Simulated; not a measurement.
# How the atoms sit in AlP

AlP (space group P4/nmm, No. 129), with a = 3.962 Å and c = 6.286 Å. Cell and atoms were relaxed with PBE.

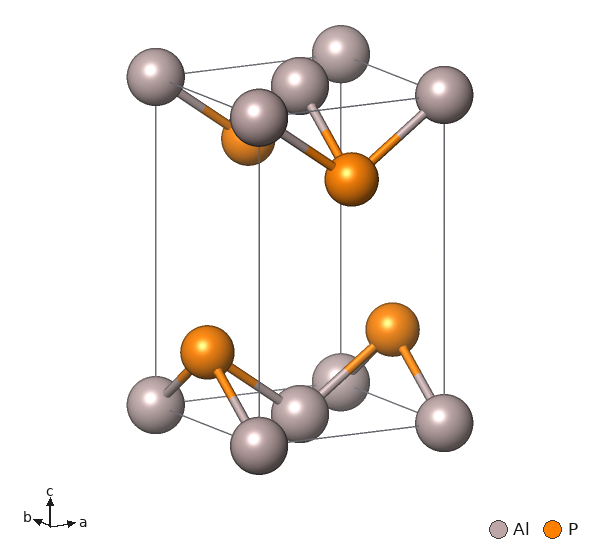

The picture shows more atoms than one cell owns: a corner is shared by eight cells, an edge by four and a face by two. That gives:

| element | place | drawn | share of each | atoms |
| --- | --- | --- | --- | --- |
| Al | at a corner | 8 | 1/8 | 1 |
| Al | on a face | 2 | 1/2 | 1 |
| P | on a face | 4 | 1/2 | 2 |

So the cell holds 2 Al and 2 P, which is two formula units of AlP.

Its volume is 98.66 Å³ and the atoms in it weigh 115.91 u, so the density is 115.91 × 1.6605 / 98.66 = 1.95 g/cm³.

This arrangement was built for the calculation; it isn't taken from a measured crystal.

Measured cost: 3.2 s on 4 threads of Arm Neoverse V2, shared host (cell relaxation, PBE, AlP, 4 atoms, k-mesh 6×6×4, cutoff 420 eV).
